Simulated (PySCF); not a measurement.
Run report: C6H7Br, excited-state calculation

C6H7Br, SMILES BrC1=CC=CCC1, computed with TDDFT PBE0/def2-SVPD, vertical, gas phase, core orbitals frozen in the response (PySCF 2.14.0).

The geometry comes from this level: GFN2-xTB.

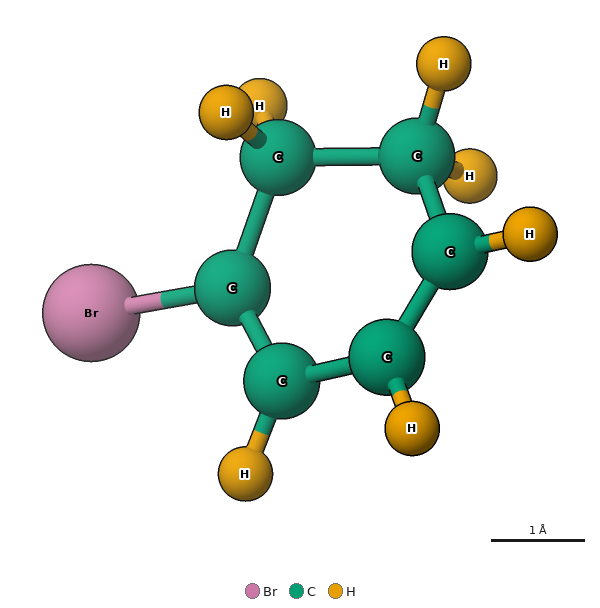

The structure (ball-and-stick view, seen at a tilt).

Key numbers

| quantity | value |
| --- | --- |
| outcome | converged |
| total energy | −2805.934494 hartree |
| HOMO | −6.31 eV |
| LUMO | −1.13 eV |
| dipole moment | 1.94 D |
| mean polarisability | 91.82 a.u. |
| lowest singlet excitation | 4.51 eV |
| hardware | 1 CPU thread, shared host |
| wall time | 37 s |
| peak memory | 0.9 GiB |

Spin–orbit coupling is left out, which matters for the heavy atoms.

Input
```
{"job": {"kind": "uv", "xc": "PBE0", "basis": "def2-SVPD", "nstates": 6, "ntriplets": 2}, "charge": 0, "multiplicity": 1}
Br     3.016220    -0.664847     0.984201
C      1.270093    -0.116274     0.450718
C      1.019191     1.148777     0.118595
C     -0.331595     1.533266    -0.243066
C     -1.253705     0.610011    -0.509918
C     -0.912132    -0.850447    -0.488693
C      0.193687    -1.154608     0.524600
H      1.792117     1.901411     0.113880
H     -0.552259     2.588290    -0.297200
H     -2.253069     0.884522    -0.811305
H     -0.581868    -1.135410    -1.495425
H     -1.794496    -1.448064    -0.257020
H     -0.216407    -1.147312     1.542565
H      0.603546    -2.149787     0.345903
```

The first line tells a small driver script what to run in PySCF; the rest is the geometry in Å.

Command:
```bash
OMP_NUM_THREADS=1 python <driver script> task.json out
```

Output
```
coarse grid: 55720 points
cycle   1  E = -2805.8995864442  dE = -9.158e-02  |g| = 3.612e-01  |ddm| = 9.094e+00
cycle   2  E = -2805.8758912059  dE =  2.370e-02  |g| = 4.714e-01  |ddm| = 2.086e+00
cycle   3  E = -2805.9320273741  dE = -5.614e-02  |g| = 9.382e-02  |ddm| = 1.258e+00
cycle   4  E = -2805.9340750131  dE = -2.048e-03  |g| = 4.086e-02  |ddm| = 3.858e-01
cycle   5  E = -2805.9344934873  dE = -4.185e-04  |g| = 7.931e-03  |ddm| = 1.331e-01
cycle   6  E = -2805.9345114836  dE = -1.800e-05  |g| = 3.383e-03  |ddm| = 2.866e-02
cycle   7  E = -2805.9345136295  dE = -2.146e-06  |g| = 4.657e-04  |ddm| = 7.608e-03
final grid: 117928 points
cycle   8  E = -2805.9344939867  dE = -1.266e-08  |g| = 7.071e-04  |ddm| = 1.541e-02
cycle   9  E = -2805.9344937137  dE =  2.730e-07  |g| = 1.231e-03  |ddm| = 5.349e-03
cycle  10  E = -2805.9344941196  dE = -4.059e-07  |g| = 1.056e-04  |ddm| = 3.253e-03
cycle  11  E = -2805.9344941224  dE = -2.725e-09  |g| = 1.188e-05  |ddm| = 2.995e-04
cycle  12  E = -2805.9344941224  dE = -1.228e-11  |g| = 9.037e-06  |ddm| = 4.434e-05
```

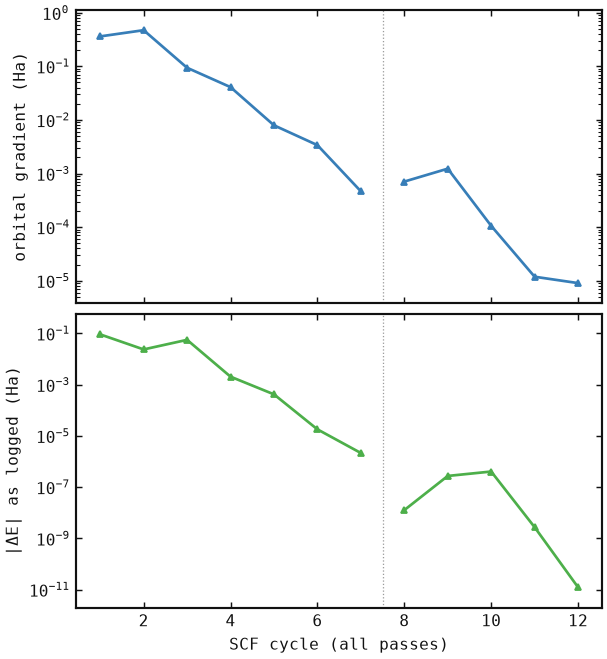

Convergence of the self-consistent field: orbital gradient and size of the energy change against the SCF cycle. The dotted line marks the change from a coarse to the final integration grid. The first 7 cycles use a coarse grid, the final grid takes over at cycle 8, and the field converges after 12 cycles in all.

```
converged SCF energy = -2805.9344941224

Static polarisability (au): isotropic 91.821, principal 63.613 89.072 122.779

Singlet excitations
state   eV       nm        f      main configurations
  1   4.5059    275.2   0.20194   H->L 0.98
  2   4.9698    249.5   0.00047   H->L+1 0.97
  3   5.8088    213.4   0.00121   H-1->L 0.99
  4   5.9321    209.0   0.01326   H->L+2 0.94
  5   6.2731    197.6   0.01399   H-2->L 0.82
  6   6.5957    188.0   0.00173   H-1->L+1 0.91

Triplet excitations (Tamm-Dancoff, eV): 2.7111 4.5744
```

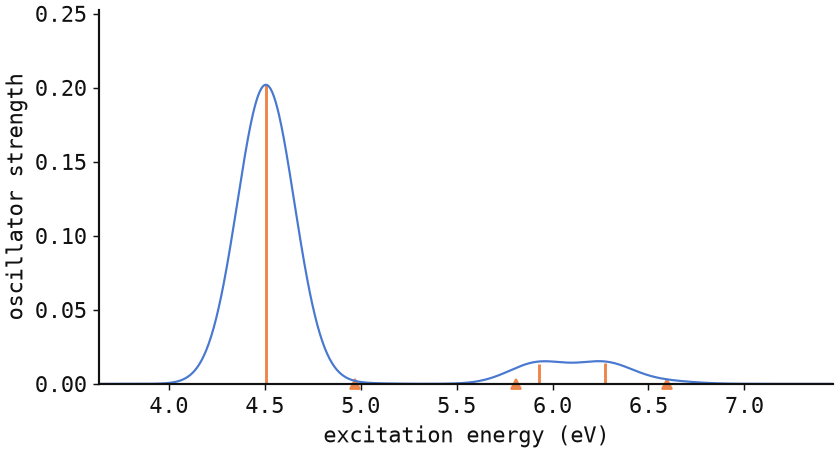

Computed excitations as sticks (degenerate states added up, dark ones marked on the axis), with a Gaussian envelope of 0.35 eV full width at half maximum, scaled to the tallest. Of the 6 states the lowest lies at 4.51 eV (f = 0.202); the strongest line is at 4.51 eV, or 275 nm (f = 0.202).

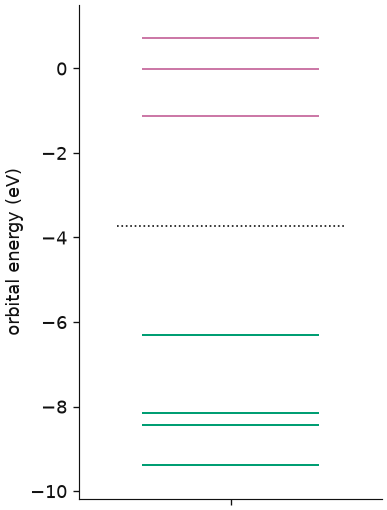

Orbital energies near the frontier; the dotted line parts filled from empty levels, and levels within 0.02 eV of each other stand side by side. Highest filled −6.31 eV, lowest empty −1.13 eV, 5.18 eV apart.

Hardware: one thread of Arm Neoverse V1. The machine was shared with other jobs.
